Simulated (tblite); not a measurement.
**Frequency calculation, with input and output: C3N (charge +1)**

The run: frequency calculation of C3N, charge +1. Method and program: GFN2-xTB harmonic vibrations, gas phase (tblite 0.8.0).

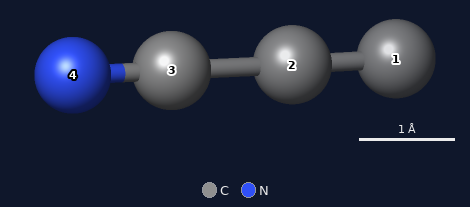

*The structure as given in the input (ball-and-stick view, seen at a tilt; atoms are numbered from 1 in the order of the input).*

Bond lengths as drawn: C–C 1.19 to 1.39 Å and C–N 1.13 Å.

**Summary**

```json
{"quantity": "outcome", "value": "converged"}
{"quantity": "total energy", "value": "−231.5394 eV"}
{"quantity": "zero-point energy", "value": "9.5000 kcal/mol"}
{"quantity": "hardware", "value": "1 CPU thread, shared host"}
{"quantity": "peak memory", "value": "0.32 GiB"}
```

**Input**
```
{"job": {"kind": "ir", "xc": "GFN2-xTB", "basis": "xTB"}, "charge": 1, "multiplicity": 1}
C     -1.253883    -0.175068    -0.002238
C     -0.076463    -0.007667     0.003756
C      1.295968     0.179374     0.020043
N      2.418901     0.332577     0.033113
```

The first line tells a small driver script what to run in tblite; the rest is the geometry in Å.

Command:
```bash
OMP_NUM_THREADS=1 python <driver script> task.json out
```

**What the program printed**
```
mode    cm-1     km/mol
  1     208.9      0.37
  2     208.9      0.37
  3     334.5      0.52
  4     334.5      0.51
  5     876.7      2.76
  6    2287.3      1.66
  7    2394.7     18.49
ZPE 39.749  H(298)-E 53.441  G(298)-E -22.110 kJ/mol  S 253.40 J/(mol K)
```

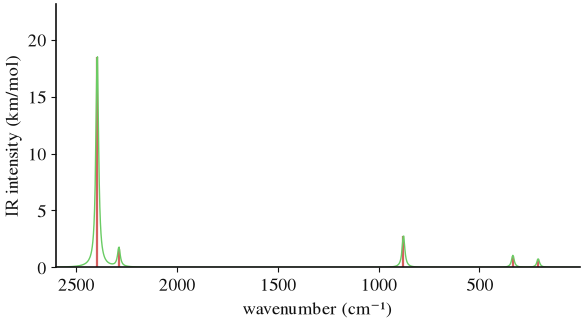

*Harmonic infrared spectrum, unscaled: sticks (degenerate modes added up, dark ones marked on the axis) with a Lorentzian envelope of 16 cm⁻¹ full width, scaled to the tallest stick.*

7 modes from 209 to 2395 cm⁻¹, none imaginary. The strongest line is at 2395 cm⁻¹ (18.5 km/mol). All modes, in cm⁻¹ (km/mol): 209 (0.4), 209 (0.4), 334 (0.5), 334 (0.5), 877 (2.8), 2287 (1.7), 2395 (18.5).

Run time: the GFN2-xTB harmonic vibrations run behind this (4 atoms in its input) took 0.07 s (wall time) on one thread of Arm Neoverse V1. The machine was shared with other jobs.
